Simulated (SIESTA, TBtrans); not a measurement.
# Transport through 21 atomic layers of GaSb(001), Sb-terminated, between Mo(100) leads (relaxed at zero bias, lead layers held), part 2 of 3

Aim: how much does the transmission of 21 atomic layers of GaSb(001), Sb-terminated, between Mo(100) leads (relaxed at zero bias, lead layers held) hang on the level of theory, and what does each level cost? The current runs along the third cell vector; the first and last atoms are layers of the leads.

SIESTA 5.4.2 and TBtrans 5.4.2; PBE, numerical atomic orbitals (DZP), PseudoDojo norm-conserving files converted to PSML; other levels are named step by step (the session's first sound run).

So far. Step 2 (Relaxation with the leads held): The path lists 8 of the run's 9 geometries; the energy of the last one is missing from the table. From the first geometry to the last the energy changes by -0.742 eV. Step 3 (One principal layer of the lead): SIESTA lists orbital radii in bohr. The longest on the lead's atoms, 7.78 bohr, is 4.12 Å, so two such orbitals overlap up to 8.23 Å; the nearest atoms of layers two apart are 8.21 Å apart.

### 4. Self-consistent junction, 0 V, case PBE, DZP, periodic

This step: PBE, numerical atomic orbitals (DZP), PseudoDojo norm-conserving files converted to PSML; periodic run of the junction (SIESTA 5.4.2).

System of this step: 21 atomic layers of GaSb(001), Sb-terminated, between Mo(100) leads as built, then relaxed. The cell holds 47 atoms: 26 Mo, 11 Sb and 10 Ga. Its edges and angles: a = 4.469 Å, b = 4.469 Å, c = 53.644 Å, α = 90.0°, β = 90.0°, γ = 90.0°. Regions: left electrode layer, 8 atoms (8 Mo); scattering region, 31 atoms (10 Mo, 11 Sb and 10 Ga); right electrode layer, 8 atoms (8 Mo). The structure's axis is c.

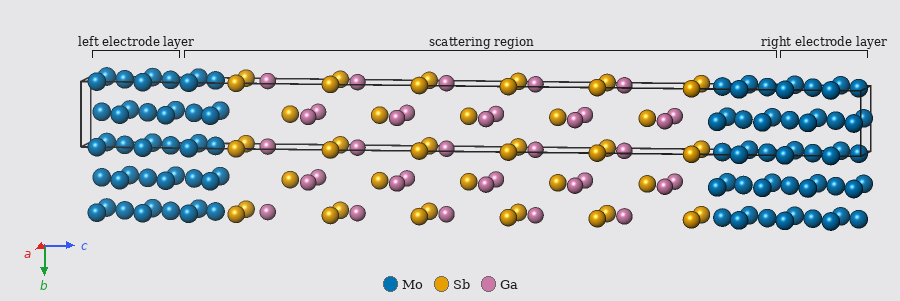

The cell of this step (molybdenum blue, antimony orange, gallium pink). 1×2×1 cells are drawn. Some periodic images of atoms are drawn too.

The junction runs as a periodic cell, and its Hamiltonian is saved for the transmission.

Input file DEV.fdf:

```
SystemLabel DEV
NumberOfAtoms 47
NumberOfSpecies 3
%block ChemicalSpeciesLabel
  1 42 Mo
  2 51 Sb
  3 31 Ga
%endblock ChemicalSpeciesLabel
LatticeConstant 1.0 Ang
%block LatticeVectors
  4.468915 0.000000 0.000000
  0.000000 4.468915 0.000000
  0.000000 0.000000 53.643510
%endblock LatticeVectors
AtomicCoordinatesFormat Ang
%block AtomicCoordinatesAndAtomicSpecies
  0.000000 0.000000 0.790000 1
  2.234457 2.234457 0.790000 1
  2.234457 0.000000 2.370000 1
  0.000000 2.234457 2.370000 1
  0.000000 0.000000 3.950000 1
  2.234457 2.234457 3.950000 1
  2.234457 0.000000 5.530000 1
  0.000000 2.234457 5.530000 1
  -0.000001 -0.000001 7.107463 1
  2.234457 2.234457 7.144005 1
  2.234457 -0.000000 8.612969 1
  -0.000001 2.234457 8.593998 1
  -0.000000 -0.000000 10.373766 2
  2.234457 -0.000000 12.204627 3
  2.234457 2.234457 13.752502 2
  -0.000000 2.234457 15.327149 3
  0.000001 -0.000000 16.852857 2
  2.234458 0.000001 18.381595 3
  2.234458 2.234458 19.905001 2
  -0.000000 2.234457 21.437406 3
  -0.000000 -0.000000 22.968827 2
  2.234457 -0.000000 24.500195 3
  2.234457 2.234457 26.031897 2
  -0.000000 2.234457 27.563317 3
  -0.000001 -0.000000 29.094820 2
  2.234457 -0.000000 30.626104 3
  2.234457 2.234457 32.158573 2
  -0.000000 2.234457 33.682122 3
  -0.000000 -0.000000 35.210696 2
  2.234457 -0.000000 36.736546 3
  2.234457 2.234457 38.311262 2
  -0.000000 2.234457 39.859089 3
  -0.000000 -0.000000 41.692932 2
  2.234457 -0.000001 43.480233 1
  -0.000001 2.234457 43.461350 1
  -0.000001 -0.000001 44.963143 1
  2.234457 2.234457 44.923551 1
  2.234457 -0.000001 46.563317 1
  -0.000001 2.234457 46.570579 1
  0.000000 0.000000 48.113510 1
  2.234457 2.234457 48.113510 1
  2.234457 0.000000 49.693510 1
  0.000000 2.234457 49.693510 1
  0.000000 0.000000 51.273510 1
  2.234457 2.234457 51.273510 1
  2.234457 0.000000 52.853510 1
  0.000000 2.234457 52.853510 1
%endblock AtomicCoordinatesAndAtomicSpecies
XC.Functional GGA
XC.Authors PBE
PAO.BasisSize DZP
PAO.EnergyShift 0.01 Ry
PAO.SplitNorm 0.15
Mesh.Cutoff 300 Ry
ElectronicTemperature 300 K
Spin non-polarized
MaxSCFIterations 200
SCF.MustConverge true
SCF.DM.Tolerance 0.0001
SCF.H.Tolerance 0.001 eV
SCF.Mixer.Method Pulay
SCF.Mixer.Weight 0.05
SCF.Mixer.History 10
WriteMullikenPop 1
%block kgrid.MonkhorstPack
  6 0 0 0.0
  0 6 0 0.0
  0 0 2 0.0
%endblock kgrid.MonkhorstPack
%block TS.Elecs
  Left
  Right
%endblock TS.Elecs
%block TS.Elec.Left
  HS ELEC.TSHS
  DM-init bulk
  chemical-potential Left
  semi-inf-direction -A3
  electrode-position 1
  bulk true
  Eta 0.0001 eV
  Out-of-core true
  tbt.Out-of-core false
%endblock TS.Elec.Left
%block TS.Elec.Right
  HS ELEC.TSHS
  DM-init bulk
  chemical-potential Right
  semi-inf-direction +A3
  electrode-position end -1
  bulk true
  Eta 0.0001 eV
  Out-of-core true
  tbt.Out-of-core false
%endblock TS.Elec.Right
%block TS.ChemPots
  Left
  Right
%endblock TS.ChemPots
%block TS.ChemPot.Left
  mu V/2
  contour.eq
    begin
      C-Left
      T-Left
    end
%endblock TS.ChemPot.Left
%block TS.Contour.C-Left
  part circle
  from -80.0 eV + V/2 to -10 kT + V/2
  points 40
  method g-legendre
%endblock TS.Contour.C-Left
%block TS.Contour.T-Left
  part tail
  from prev to inf
  points 10
  method g-fermi
%endblock TS.Contour.T-Left
%block TS.ChemPot.Right
  mu -V/2
  contour.eq
    begin
      C-Right
      T-Right
    end
%endblock TS.ChemPot.Right
%block TS.Contour.C-Right
  part circle
  from -80.0 eV - V/2 to -10 kT - V/2
  points 40
  method g-legendre
%endblock TS.Contour.C-Right
%block TS.Contour.T-Right
  part tail
  from prev to inf
  points 10
  method g-fermi
%endblock TS.Contour.T-Right
TS.Elecs.Neglect.Principal true
TS.Contours.Eq.Pole 2.5 eV
%block TS.Contours.nEq
  neq
%endblock TS.Contours.nEq
%block TS.Contour.nEq.neq
  part line
  from -|V|/2 - 5 kT to |V|/2 + 5 kT
  delta 0.02 eV
  method mid-rule
%endblock TS.Contour.nEq.neq
Diag.ParallelOverK true
SaveElectrostaticPotential true
DM.UseSaveDM true
SolutionMethod diagon
TS.HS.Save true
```

Command:

```console
$ OMP_NUM_THREADS=1 mpirun -n 4 siesta DEV.fdf > periodic.scf0.out
```

Output:

```text
[set-up: chosen lines alone; mixer, timer, moment and ruler lines and repeats of a warning are left out throughout]
                           *  WELCOME TO SIESTA  *
reinit: Reading from file DEV.fdf
reinit: System Label: DEV
Semicore shell(s) with  8 electrons included in the valence for Mo
Semicore shell(s) with 10 electrons included in the valence for Sb
Semicore shell(s) with 10 electrons included in the valence for Ga
# WARNING: This information might be incomplete!
siesta: System type = bulk
initatomlists: Number of atoms, orbitals, and projectors:     47   872   846
redata: Spin configuration                          = none
redata: Mesh Cutoff                                 =   300.0000 Ry
redata: Max. number of SCF Iter                     =      200
Total number of electrons:   659.000000
siesta: k-grid: Number of k-points = 46
Attempting to read DM from file... Failed...
InitMesh: MESH = 48 x 48 x 576 = 1327104
InitMesh: Mesh cutoff (required, used) =   300.000   318.649 Ry
[...]
iscf     Eharris(eV)        E_KS(eV)     FreeEng(eV)     dDmax    Ef(eV) dHmax(eV)
   scf:    1   -96631.480315   -97382.048732   -97382.094884  1.014042 -2.365720132.821133
   scf:    2   105995.033268   -32554.766405   -32554.850939  2.632898 -5.021727**********
   scf:    3   -92965.612902   -97593.771243   -97593.806718  2.687880 -2.636334 83.946184
   scf:    4   -97683.193117   -97651.623099   -97651.677360  0.083615 -2.660762 46.104680
   scf:    5   -97683.130890   -97670.937980   -97670.995261  0.046777 -2.769209 38.137759
   scf:    6   -97674.364555   -97673.683917   -97673.742551  0.021292 -2.781978 36.157319
   scf:    7   -97695.392844   -97697.404808   -97697.444433  0.129400 -3.051866  9.443101
   scf:    8   -97691.594803   -97703.784026   -97703.829664  0.217479 -3.429060 17.080419
   scf:    9   -97714.436398   -97710.475648   -97710.516142  0.059537 -3.509447  5.122102
   scf:   10   -97681.588241   -97703.789875   -97703.829943  0.082669 -3.573760 23.798283
   scf:   11   -97713.388529   -97712.515221   -97712.556968  0.045667 -3.591867  5.118386
   scf:   12   -97712.421636   -97712.599880   -97712.641696  0.013822 -3.586238  5.815478
   scf:   13   -97712.931041   -97712.833227   -97712.875811  0.013283 -3.583882  4.263080
   scf:   14   -97713.122058   -97713.113860   -97713.157114  0.006137 -3.577542  1.147219
   scf:   15   -97713.115736   -97713.128035   -97713.171276  0.003705 -3.574111  0.820877
   scf:   16   -97713.145789   -97713.139236   -97713.182490  0.001020 -3.573447  0.381762
   scf:   17   -97713.149160   -97713.145411   -97713.188586  0.001541 -3.573003  0.176047
   scf:   18   -97713.150624   -97713.148239   -97713.191281  0.001918 -3.571953  0.137315
   scf:   19   -97713.150496   -97713.149447   -97713.192399  0.001065 -3.571414  0.107373
   scf:   20   -97713.151060   -97713.150517   -97713.193341  0.001999 -3.571637  0.125393
   scf:   21   -97713.151464   -97713.151042   -97713.193876  0.000899 -3.573083  0.072865
   scf:   22   -97713.151628   -97713.151420   -97713.194309  0.000982 -3.575851  0.029115
   scf:   23   -97713.151447   -97713.151440   -97713.194340  0.000256 -3.576153  0.011485
   scf:   24   -97713.151452   -97713.151449   -97713.194354  0.000253 -3.576261  0.011316
   scf:   25   -97713.151451   -97713.151451   -97713.194358  0.000065 -3.576355  0.006106
   scf:   26   -97713.151462   -97713.151456   -97713.194361  0.000045 -3.576325  0.004859
   scf:   27   -97713.151480   -97713.151468   -97713.194367  0.000130 -3.576180  0.002296
   scf:   28   -97713.151478   -97713.151473   -97713.194370  0.000104 -3.576069  0.001363
   scf:   29   -97713.151478   -97713.151476   -97713.194370  0.000041 -3.576005  0.001057
   scf:   30   -97713.151475   -97713.151475   -97713.194370  0.000011 -3.575999  0.001044
   scf:   31   -97713.151476   -97713.151476   -97713.194371  0.000027 -3.575975  0.001020
   scf:   32   -97713.151475   -97713.151476   -97713.194371  0.000033 -3.575962  0.000757
SCF Convergence by DM+H criterion
max |DM_out - DM_in|         :     0.0000325553
max |H_out - H_in|      (eV) :     0.0007571916
SCF cycle converged after 32 iterations
[...]
siesta: E_KS(eV) =           -97713.1515
[...]
Max    0.452197    constrained
[...]
siesta: Final energy (eV):
siesta:  Band Struct. =  -16554.590382
siesta:       Kinetic =   48620.583151
siesta:       Hartree =  261068.735996
siesta:         Edftu =       0.000000
siesta:       Eso     =       0.000000
siesta:    Ext. field =       0.000000
siesta:         Exch. =  -18529.368782
siesta:         Corr. =   -1245.649781
siesta:     Bulk bias =       0.000000
siesta:   Exch.-corr. =  -19775.018563
siesta:  Ion-electron = -571947.896102
siesta:       Ion-ion =  184320.444042
siesta:       Ekinion =       0.000000
siesta: D3 dispersion =       0.000000
siesta:         Total =  -97713.151476
siesta:         Fermi =      -3.575962
[...]
WARNING: BASIS_ENTHALPY and BASIS_HARRIS_ENTHALPY files are deprecated. They will be removed in future releases.
[...]
Job completed
Job completed
```

It took 32 min on 4 MPI ranks of Intel Xeon Platinum 8259CL at 2.50GHz (Skylake/Cascade Lake), shared host; peak memory 2.2 GiB.

This step gave:

| Property | Result |
| --- | --- |
| free energy | -97713.1944 eV |
| Fermi energy | -3.576 eV |
| orbitals | 872 |
| lead step | 0.07576 eV |

This run is periodic; the leads' self-energies come in only at the next step. Counted from each run's Fermi level, the end layer's on-site energies lie 0.076 eV from those of the bulk electrode, a step that scatters a little. The largest force on an atom between the electrode layers is 0.45 eV/Å.

### 5. Transmission at zero bias, case PBE, DZP, periodic

This step: PBE, numerical atomic orbitals (DZP), PseudoDojo norm-conserving files converted to PSML; Hamiltonian of the periodic cell between leads' self-energies (TBtrans 5.4.2).

T(E) comes from the Green function of the saved Hamiltonian with both leads attached, energy by energy.

Input file TBT.fdf:

```
TS.Voltage 0 eV
TBT.HS DEV.TSHS
%block TBT.k
  6 0 0 0.0
  0 6 0 0.0
  0 0 1 0.0
%endblock TBT.k
%block TBT.Contour.line
  from -1.02 eV to 1.02 eV
  delta 0.04 eV
  method mid-rule
%endblock TBT.Contour.line
TBT.T.Bulk true
TBT.DOS.Gf true
TBT.T.Eig 3
TBT.Elecs.Eta 0.0001 eV
%include DEV.fdf
```

Command:

```console
$ OMP_NUM_THREADS=1 mpirun -n 4 tbtrans TBT.fdf > periodic.tbt0.out
```

Output:

```text
[set-up: chosen lines alone; mixer, timer, moment and ruler lines and repeats of a warning are left out throughout]
                           *  WELCOME TO TBtrans  *
reinit: Reading from file TBT.fdf
reinit: System Label: DEV
tbt: Number of transport k-points = 20
tbt: Electronic temperature (reference)             =  300.0000 K
tbt: No applied bias
tbt:           >> Electrodes <<
tbt: >> Left
tbt:   Chemical shift                               =    0.000000 eV
tbt:   Electronic temperature                       =  300.000000 K
tbt:   Electrode self-energy imaginary Eta          =  0.1000E-03 eV
tbt: >> Right
tbt:   Chemical shift                               =    0.000000 eV
tbt:   Electronic temperature                       =  300.000000 K
tbt:   Electrode self-energy imaginary Eta          =  0.1000E-03 eV
ts:              >> TBtrans contour <<
 Left principal cell is extending out with 128 elements:
    Atom 8 connects with atom 1
    Orbital 141 connects with orbital 8
    Hamiltonian value: |H(141,7608)|@R=2 =  0.431E-06 eV
    Overlap          :  S(141,7608)|@R=2 = -0.528E-11
 Right principal cell is extending out with 128 elements:
    Atom 1 connects with atom 8
    Orbital 8 connects with orbital 141
    Hamiltonian value: |H(8,11541)|@R=-2 =  0.431E-06 eV
    Overlap          :  S(8,11541)|@R=-2 = -0.528E-11
Region (31): [A]-device
  [ 9 -- 39 ]
  [ 1 -- 8 ]
  [ 9 -- 14 ]
  [ 40 -- 47 ]
  [ 33 -- 39 ]
Region (6): [TRI] device region
tbt: [memory] sum of electrode and sparse: 24.525 MB
tbt: Estimated file size of DEV.TBT.nc: 3.426 MB
[...]
Currents (ensure entire Fermi function window):
Left -> Right, V [V] / I [A]:  0.00000     V /  0.00000     A
Left -> Right, V [V] / P [W]:  0.00000     V /  0.00000     W
```

Wall time 2.9 min (4 MPI ranks); peak memory 0.31 GiB.

This step gave:

| Item | Value |
| --- | --- |
| transmission at the Fermi level | 0.005226 |
| open channels of the lead | 3.277 |
| conductance | 0.007363 G₀ |
| conductance per area | 2.86e12 S/m² |
| thermopower | 94.53 μV/K |

One spin. Transmission against energy, zero at the Fermi level:

| energy (eV) | transmission |
| --- | --- |
| -1.000 | 0.229 |
| -0.880 | 0.0315 |
| -0.760 | 0.158 |
| -0.640 | 0.103 |
| -0.600 | 0.131 |
| -0.520 | 0.0297 |
| -0.440 | 0.0592 |
| -0.400 | 0.0133 |
| -0.280 | 0.0115 |
| -0.160 | 0.0207 |
| -0.040 | 0.00945 |
| 0.000 | 0.00523 |
| 0.040 | 0.00385 |
| 0.160 | 0.00283 |
| 0.280 | 0.0503 |
| 0.400 | 0.0871 |
| 0.520 | 0.164 |
| 0.640 | 0.152 |
| 0.680 | 0.185 |
| 0.760 | 0.135 |
| 0.880 | 0.247 |
| 1.000 | 0.136 |

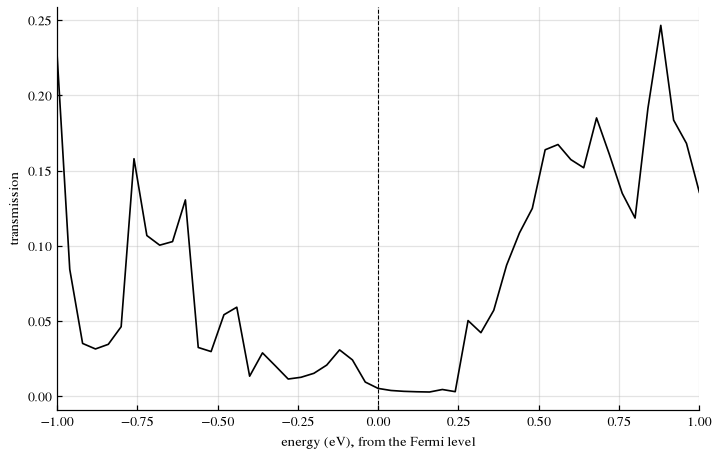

Transmission, plotted against energy.

At the mean Fermi level; k in fractions of b1, b2. Transmission by k:

| k1 | k2 | weight | t |
| --- | --- | --- | --- |
| -0.3333 | 0 | 0.05556 | 0.01931 |
| -0.1667 | 0 | 0.05556 | 0.0238 |
| 0 | 0 | 0.02778 | 2.93e-4 |
| 0.5 | 0 | 0.02778 | 2.85e-8 |
| -0.3333 | 0.1667 | 0.05556 | 2.35e-7 |
| -0.1667 | 0.1667 | 0.05556 | 6.01e-4 |
| 0 | 0.1667 | 0.05556 | 0.024 |
| 0.1667 | 0.1667 | 0.05556 | 6.01e-4 |
| 0.3333 | 0.1667 | 0.05556 | 2.35e-7 |
| 0.5 | 0.1667 | 0.05556 | 1.96e-13 |
| -0.3333 | 0.3333 | 0.05556 | 3.85e-5 |
| -0.1667 | 0.3333 | 0.05556 | 2.16e-7 |
| 0 | 0.3333 | 0.05556 | 0.02553 |
| 0.1667 | 0.3333 | 0.05556 | 2.16e-7 |
| 0.3333 | 0.3333 | 0.05556 | 3.85e-5 |
| 0.5 | 0.3333 | 0.05556 | 9.06e-7 |
| -0.3333 | 0.5 | 0.05556 | 9.82e-7 |
| -0.1667 | 0.5 | 0.05556 | 2.63e-14 |
| 0 | 0.5 | 0.02778 | 3.16e-8 |
| 0.5 | 0.5 | 0.02778 | 6.48e-6 |

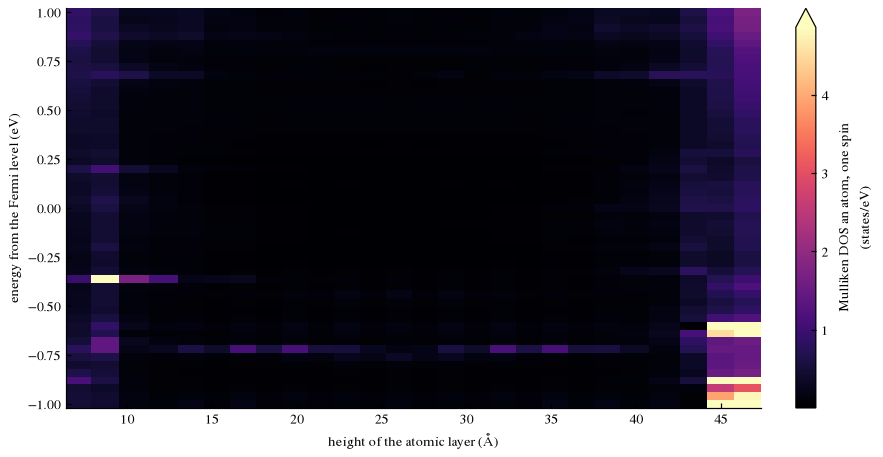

Mulliken DOS an atom, one spin over height of the atomic layer and energy from the Fermi level.

One spin. The open channels of the lead by energy, zero at the Fermi level:

| energy (eV) | open channels of the lead |
| --- | --- |
| -1.000 | 4.16 |
| -0.920 | 3.28 |
| -0.800 | 3.28 |
| -0.720 | 3.05 |
| -0.600 | 3.16 |
| -0.520 | 2.94 |
| -0.400 | 3.17 |
| -0.320 | 3.39 |
| -0.200 | 3.17 |
| -0.120 | 3.17 |
| 0.000 | 3.28 |
| 0.120 | 3.50 |
| 0.200 | 3.94 |
| 0.320 | 4.61 |
| 0.400 | 5.05 |
| 0.480 | 5.50 |
| 0.600 | 5.05 |
| 0.720 | 5.05 |
| 0.800 | 5.05 |
| 0.880 | 5.61 |
| 1.000 | 5.27 |

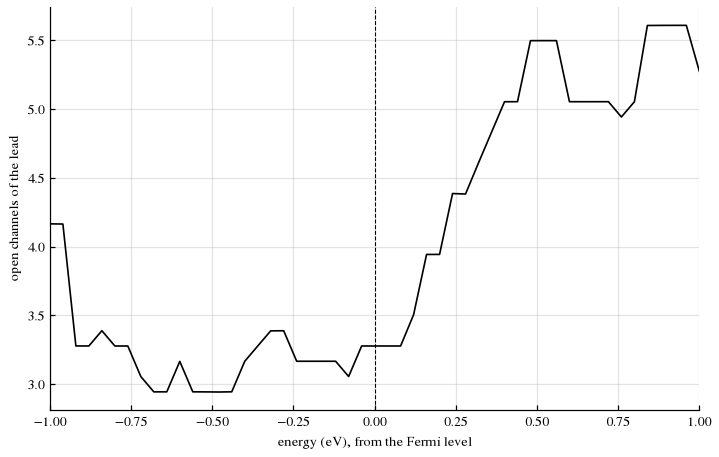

Open channels of the lead, plotted against energy.

One spin; device region. The density of states, device by energy, zero at the Fermi level; read off at these points:

| energy (eV) | density of states, device (states/eV) |
| --- | --- |
| -1.000 | 29.6 |
| -0.880 | 28.8 |
| -0.760 | 11.5 |
| -0.720 | 23.0 |
| -0.640 | 25.5 |
| -0.600 | 42.0 |
| -0.520 | 6.41 |
| -0.400 | 7.50 |
| -0.360 | 22.5 |
| -0.280 | 4.69 |
| -0.160 | 5.42 |
| -0.040 | 5.62 |
| 0.000 | 7.67 |
| 0.040 | 7.35 |
| 0.160 | 5.53 |
| 0.280 | 6.45 |
| 0.400 | 6.17 |
| 0.520 | 7.27 |
| 0.640 | 7.83 |
| 0.680 | 12.6 |
| 0.760 | 8.48 |
| 0.880 | 13.3 |
| 1.000 | 13.5 |

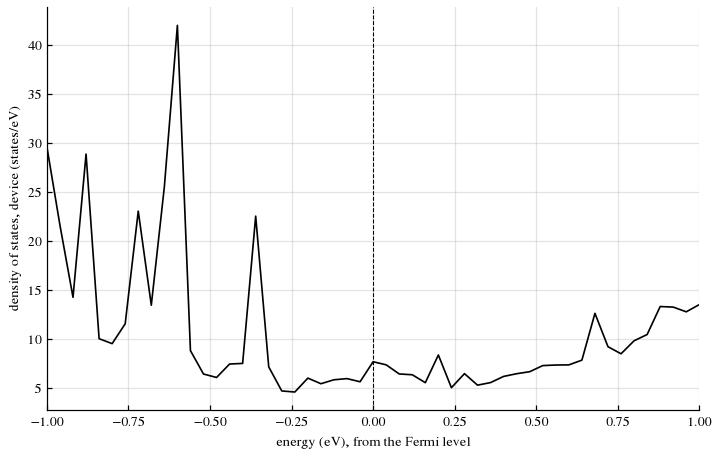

Density of states, device against energy.

Eigenchannel transmission against energy, zero at the Fermi level:

| energy (eV) | channel 1 | channel 2 | channel 3 |
| --- | --- | --- | --- |
| -1.000 | 0.195 | 0.0345 | 8.9e-6 |
| -0.920 | 0.0233 | 0.0118 | 1.2e-5 |
| -0.800 | 0.0410 | 0.00521 | 2.4e-5 |
| -0.720 | 0.0824 | 0.0244 | 8.1e-5 |
| -0.600 | 0.124 | 0.00619 | 4.5e-4 |
| -0.520 | 0.0219 | 0.00746 | 3.4e-4 |
| -0.400 | 0.00716 | 0.00599 | 2.0e-4 |
| -0.320 | 0.0138 | 0.00624 | 1.8e-4 |
| -0.200 | 0.0149 | 3.5e-4 | 3.1e-5 |
| -0.120 | 0.0302 | 6.2e-4 | 1.4e-5 |
| 0.000 | 0.00492 | 3.1e-4 | 5.0e-7 |
| 0.120 | 0.00293 | 6.8e-5 | 1.5e-6 |
| 0.200 | 0.00446 | 4.1e-5 | 6.3e-8 |
| 0.320 | 0.0394 | 0.00284 | 6.0e-8 |
| 0.400 | 0.0775 | 0.00963 | 7.3e-8 |
| 0.480 | 0.0953 | 0.0295 | 9.0e-8 |
| 0.600 | 0.145 | 0.0119 | 2.3e-7 |
| 0.720 | 0.151 | 0.00983 | 3.4e-7 |
| 0.800 | 0.101 | 0.0172 | 5.7e-7 |
| 0.880 | 0.212 | 0.0350 | 1.2e-6 |
| 1.000 | 0.125 | 0.0104 | 4.6e-6 |

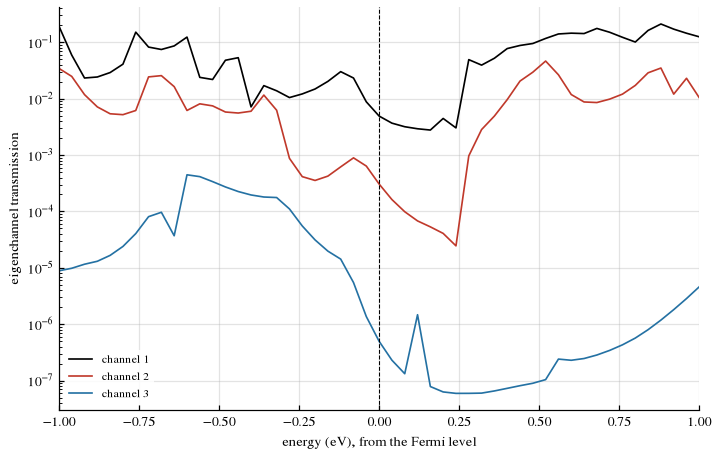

Eigenchannel transmission against energy.

The conductance is 0.00736 G0. That is a thermal mean; T at the Fermi level itself gives 0.00523 G0. The largest eigenchannels at the Fermi level pass 0.0049 and 3.1e-4 (means over the transverse mesh). The thermopower is positive, since T(E) falls through the Fermi level. By hand: With G0 = 2e²/h = 77.48 µS, G = 0.00736 × 77.48 µS = 0.571 µS, a resistance of 1.75 MΩ a cell. Mott's formula S = −(π²k²T/3e) d ln T/dE has the factor 7.33 µV/K × eV at 300 K; T(−0.05 eV) = 0.01313 and T(+0.05 eV) = 0.003707 give a slope of -12.6 per eV and S ≈ 92.7 µV/K, against 94.5 from the full integral. Per area that is a resistance of 0.350 Ω µm². The largest transmission lies at k = (0.00, 0.33), 0.026.

### 6. The junction at zero bias, case basis SZP

This step: PBE, numerical atomic orbitals (SZP), PseudoDojo norm-conserving files converted to PSML; periodic run of the junction (SIESTA 5.4.2).

Changed here: basis SZP. A smaller basis is cheaper as a rule and a larger one more complete; the conductance shows what that is worth. The electrode was run again at this level first.

DEV.fdf, as its differences from that of step 4:

```diff
@@ -66,3 +66,3 @@
 XC.Authors PBE
-PAO.BasisSize DZP
+PAO.BasisSize SZP
 PAO.EnergyShift 0.01 Ry
```

Command:

```console
$ OMP_NUM_THREADS=1 mpirun -n 4 siesta DEV.fdf > szp.scf0.out
```

Output:

```text
[...]
initatomlists: Number of atoms, orbitals, and projectors:     47   632   846
siesta: k-grid: Number of k-points = 46
Attempting to read DM from file... Failed...
InitMesh: MESH = 48 x 48 x 576 = 1327104
[...]
iscf     Eharris(eV)        E_KS(eV)     FreeEng(eV)     dDmax    Ef(eV) dHmax(eV)
[...]
scf:   25   -97703.379885   -97703.379892   -97703.419848  0.000142 -3.600257  0.005067
   scf:   26   -97703.379881   -97703.379887   -97703.419852  0.000088 -3.600430  0.001845
   scf:   27   -97703.379885   -97703.379886   -97703.419852  0.000016 -3.600454  0.001415
   scf:   28   -97703.379887   -97703.379887   -97703.419852  0.000017 -3.600457  0.000763
[...]
SCF Convergence by DM+H criterion
max |DM_out - DM_in|         :     0.0000168260
max |H_out - H_in|      (eV) :     0.0007628500
SCF cycle converged after 28 iterations
siesta:         Total =  -97703.379887
siesta:         Fermi =      -3.600457
Job completed
```

Wall time 12 min (4 MPI ranks); peak memory 1.8 GiB.

This step gave:

| Property | Result |
| --- | --- |
| free energy | -97703.4199 eV |
| Fermi energy | -3.600 eV |
| orbitals | 632 |
| lead step | 0.06935 eV |

Counted from each run's Fermi level, the end layer's on-site energies lie 0.069 eV from those of the bulk electrode, a step that scatters a little. The largest force on an atom between the electrode layers is 0.49 eV/Å.

(Part 2 of 3 ends here.)

[Logs are printed without paths, hosts, clocks, repeated set-up lines and the standing remarks that a program may print on its own settings, such as how far it seeks lower states.]

[Hosts, paths, dates, database ids (printed as entryN), source tags and the programs' standing remarks are cut or masked in the printed files.]

[The hand estimate by Mott's formula is printed only where it lies within 25 % of the full integral.]
